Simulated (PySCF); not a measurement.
## What a change does: NMR shielding calculation on C2H5AlFN

System: C2H5AlFN, SMILES CC#[N+][AlH2-][F].
Method of run A: GIAO PBE0/pcSseg-1 NMR shielding, non-relativistic, gas phase (PySCF 2.14.0).

The geometry comes from this level: GFN2-xTB, MD frame at 250 fs, 200 K. Text and figures count atoms from 1; the logs count them from 0 in places.

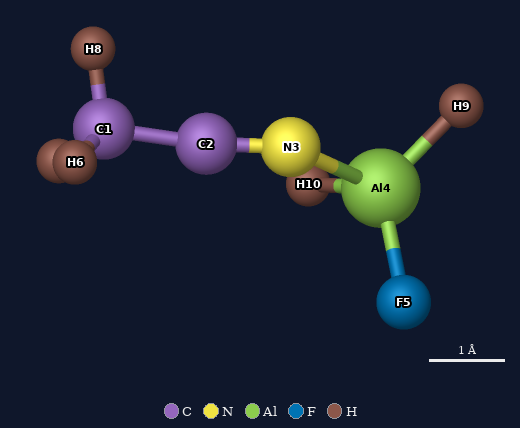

The structure (ball-and-stick view, seen at a tilt; atoms are numbered from 1 in the order of the input). Sticks mark near contacts.

Input file, run A:
```
{"job": {"kind": "nmr", "xc": "PBE0", "basis": "pcSseg-1", "pop": false}, "charge": 0, "multiplicity": 1}
C     -1.972500    -0.110600    -0.390100
C     -0.666700     0.021100     0.109200
N      0.378200     0.249600     0.506500
Al     2.218700    -0.224200    -0.075600
F      2.412800    -1.493300     1.004400
H     -2.699100    -0.472800     0.374300
H     -2.028200    -0.829900    -1.248200
H     -2.258800     0.874500    -0.741300
H      3.002700     1.101900     0.067200
H      1.954100    -0.642700    -1.549900
```

The first line tells a small driver script what to run in PySCF; the rest is the geometry in Å.

Launched with:
```bash
OMP_NUM_THREADS=1 python <driver script> task.json out
```

Hardware: 1 CPU thread, shared host.

Output (run A):
```
coarse grid: 9048 points
cycle   1  E = -475.7642704259  dE =  3.520e-01  |g| = 7.072e-01  |ddm| = 2.749e+00
cycle   2  E = -475.5499893321  dE =  2.143e-01  |g| = 1.324e+00  |ddm| = 1.340e+00
cycle   3  E = -475.8576717792  dE = -3.077e-01  |g| = 1.543e-01  |ddm| = 8.834e-01
cycle   4  E = -475.8609416100  dE = -3.270e-03  |g| = 8.710e-02  |ddm| = 1.227e-01
cycle   5  E = -475.8624740982  dE = -1.532e-03  |g| = 1.287e-02  |ddm| = 5.451e-02
cycle   6  E = -475.8625066240  dE = -3.253e-05  |g| = 2.836e-03  |ddm| = 9.072e-03
cycle   7  E = -475.8625086518  dE = -2.028e-06  |g| = 3.392e-04  |ddm| = 2.328e-03
final grid: 83768 points
cycle   8  E = -475.8952969336  dE = -2.295e-05  |g| = 4.151e-03  |ddm| = 1.777e-02
cycle   9  E = -475.8952971508  dE = -2.172e-07  |g| = 4.060e-03  |ddm| = 5.425e-03
cycle  10  E = -475.8953010747  dE = -3.924e-06  |g| = 8.095e-04  |ddm| = 2.674e-03
cycle  11  E = -475.8953012016  dE = -1.269e-07  |g| = 2.506e-04  |ddm| = 5.584e-04
cycle  12  E = -475.8953012139  dE = -1.226e-08  |g| = 4.632e-05  |ddm| = 1.406e-04
cycle  13  E = -475.8953012143  dE = -4.000e-10  |g| = 1.571e-05  |ddm| = 3.709e-05
converged SCF energy = -475.8953012143

GIAO shielding tensors (ppm)
atom      isotropic    diamagn.    paramagn.     s11        s22        s33       span
  0 C      185.925     249.830     -63.904    175.590    181.375    200.811     25.220
  1 C       50.042     267.879    -217.837    -66.806    -49.422    266.355    333.162
  2 N       25.188     335.578    -310.390   -131.193   -109.266    316.023    447.216
  3 Al     444.390     793.834    -349.444    376.654    454.530    501.985    125.331
  4 F      371.530     469.816     -98.286    315.338    383.094    416.159    100.821
  5 H       28.648      25.746       2.902     24.023     26.023     35.899     11.876
  6 H       28.431      26.880       1.551     23.992     26.198     35.102     11.110
  7 H       29.324      27.478       1.845     24.273     27.406     36.291     12.018
  8 H       27.756      29.548      -1.792     24.812     25.515     32.941      8.129
  9 H       27.465      30.407      -2.942     24.670     26.145     31.580      6.910
```

The input of run B differs as follows (lines with − go, lines with + come):
```diff
-C     -1.972500    -0.110600    -0.390100
-C     -0.666700     0.021100     0.109200
-N      0.378200     0.249600     0.506500
-Al     2.218700    -0.224200    -0.075600
-F      2.412800    -1.493300     1.004400
-H     -2.699100    -0.472800     0.374300
-H     -2.028200    -0.829900    -1.248200
-H     -2.258800     0.874500    -0.741300
-H      3.002700     1.101900     0.067200
-H      1.954100    -0.642700    -1.549900
+C     -2.326400    -0.160400    -0.089100
+C     -0.949300     0.270100    -0.147700
+N      0.123400     0.633600    -0.121200
+Al     1.730800    -0.222200     0.721200
+F      1.089600    -1.131400     1.956000
+H     -2.854200     0.014200    -1.042000
+H     -2.840000     0.263500     0.796100
+H     -2.179100    -1.273000     0.075400
+H      2.477000     0.965400     1.289400
+H      2.479400    -1.097800    -0.435900
```

Predict how the results change.

With the same method and basis, run B lies 2.8 kcal/mol higher. The HOMO goes from −7.20 to −7.08 eV. The dipole moment goes from 8.53 to 8.62 D. Of all shieldings, the largest change is that of F5, by −15.2 ppm. The number of SCF iterations is the same.

Output (run B):
```
coarse grid: 9048 points
cycle   1  E = -475.7604759959  dE =  3.127e-01  |g| = 7.076e-01  |ddm| = 2.727e+00
cycle   2  E = -475.5659384032  dE =  1.945e-01  |g| = 1.288e+00  |ddm| = 1.287e+00
cycle   3  E = -475.8528956143  dE = -2.870e-01  |g| = 1.505e-01  |ddm| = 8.324e-01
cycle   4  E = -475.8561190578  dE = -3.223e-03  |g| = 8.177e-02  |ddm| = 1.200e-01
cycle   5  E = -475.8574730381  dE = -1.354e-03  |g| = 1.018e-02  |ddm| = 5.137e-02
cycle   6  E = -475.8574925284  dE = -1.949e-05  |g| = 2.981e-03  |ddm| = 7.960e-03
cycle   7  E = -475.8574947569  dE = -2.229e-06  |g| = 2.979e-04  |ddm| = 2.266e-03
final grid: 83768 points
cycle   8  E = -475.8907618242  dE = -2.011e-05  |g| = 3.997e-03  |ddm| = 1.690e-02
cycle   9  E = -475.8907622898  dE = -4.656e-07  |g| = 3.782e-03  |ddm| = 5.288e-03
cycle  10  E = -475.8907658004  dE = -3.511e-06  |g| = 2.188e-04  |ddm| = 2.500e-03
cycle  11  E = -475.8907658091  dE = -8.659e-09  |g| = 8.815e-05  |ddm| = 2.240e-04
cycle  12  E = -475.8907658104  dE = -1.350e-09  |g| = 4.774e-05  |ddm| = 7.725e-05
cycle  13  E = -475.8907658108  dE = -3.940e-10  |g| = 1.853e-05  |ddm| = 3.216e-05
converged SCF energy = -475.8907658108

GIAO shielding tensors (ppm)
atom      isotropic    diamagn.    paramagn.     s11        s22        s33       span
  0 C      181.624     251.615     -69.991    171.578    177.489    195.806     24.229
  1 C       48.611     268.954    -220.342    -69.651    -51.708    267.194    336.845
  2 N       25.644     336.080    -310.436   -137.824   -103.872    318.627    456.451
  3 Al     445.258     793.893    -348.634    380.606    453.438    501.730    121.124
  4 F      356.376     471.690    -115.314    279.088    389.017    401.023    121.935
  5 H       28.852      26.192       2.660     24.286     26.177     36.091     11.805
  6 H       28.465      26.454       2.011     23.907     26.277     35.210     11.304
  7 H       27.923      27.578       0.345     23.148     26.869     33.752     10.604
  8 H       28.126      29.908      -1.782     25.160     25.498     33.721      8.561
  9 H       26.767      28.779      -2.012     24.234     24.709     31.358      7.125
```

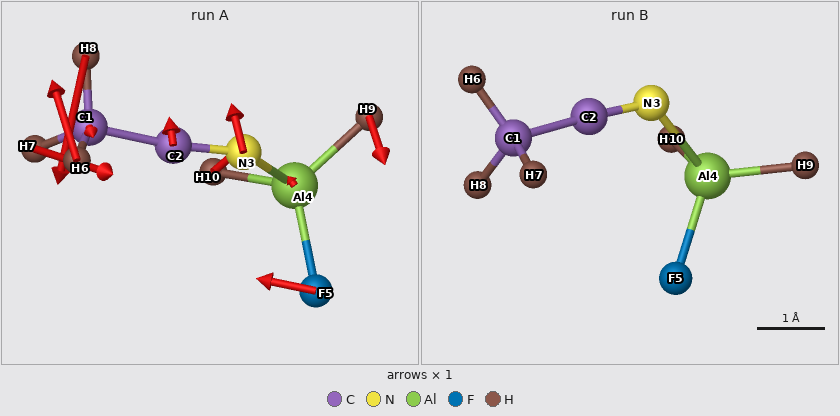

The two input geometries at one scale (ball-and-stick view, seen at a tilt). The red arrows on the first give the shifts of the atoms after the best rigid fit, at true length. The largest move after the best rigid fit is that of H7, 2.15 Å. By element the largest moves are H 2.15 Å, F 0.93 Å, N 0.84 Å, C 0.46 Å, Al 0.18 Å. Among the contacts that change: Al4–H10 1.555 → 1.633 Å, C1–H8 1.084 → 1.134 Å, C1–C2 1.404 → 1.444 Å, Al4–H9 1.547 → 1.513 Å.

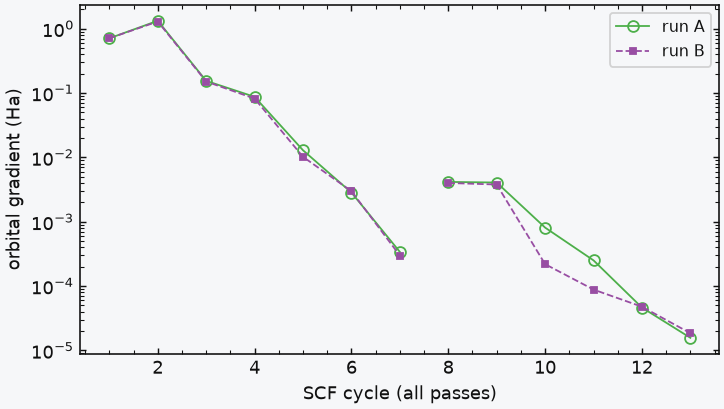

Convergence of the two runs: orbital gradient against the SCF cycle. A break in a curve parts two SCF passes (coarse and final grid). Run A takes 13 cycles in all, and run B takes 13.

The two runs side by side:

```csv
quantity,run A,run B
outcome,converged,converged
total energy (hartree),−475.895301,−475.890766
HOMO (eV),−7.20,−7.08
LUMO (eV),−1.36,−1.34
dipole moment (D),8.53,8.62
shielding of C1 (ppm),185.9,181.6
shielding of C2 (ppm),50.0,48.6
shielding of N3 (ppm),25.2,25.6
shielding of Al4 (ppm),444.4,445.3
shielding of F5 (ppm),371.5,356.4
shielding of H8 (ppm),29.3,27.9
shielding of H10 (ppm),27.5,26.8
SCF iterations,13,13
basis functions,117,117
wall time (shared host),19 s,19 s
```

Hardware for the timed runs behind this: one thread of Intel Xeon at 2.5 GHz. The machines were shared with other jobs.
